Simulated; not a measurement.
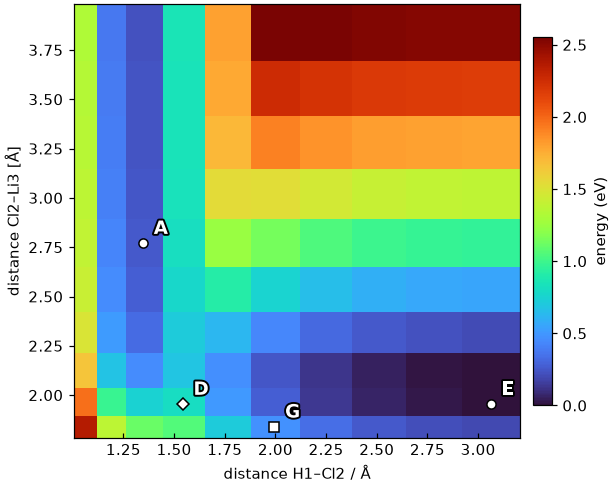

The system H + ClLi, spin multiplicity 2. Coordinates scanned: (1) distance H1–Cl2; (2) distance Cl2–Li3. Nothing is relaxed (the angle H1–Cl2–Li3 is fixed at 120 degrees). The grid has 10 × 10 points. Energies are in eV, from the lowest grid point. Energies and slopes of some neighbouring points disagree (a jump in structure or state, or too coarse a mesh). Theory: UHF-CCSD(T), frozen core/def2-TZVPD.

In the figure: one coloured cell a grid point, lettered points.

Q: Is D the lowest point of the computed grid?

A: No. D lies 0.80 eV above the lowest grid point, which is at distance H1–Cl2 = 3.064 Å, distance Cl2–Li3 = 2.123 Å.

Q: Rank the lettered points by energy, lowest first.

A: E (0.007 eV), A (0.25 eV), G (0.48 eV), D (0.80 eV).

Cost: the CCSD(T)/def2-TZVPD run behind this (3 atoms in its input) took 22 min on one thread of Arm Neoverse V2. The host was shared with other jobs. The program was a development build.
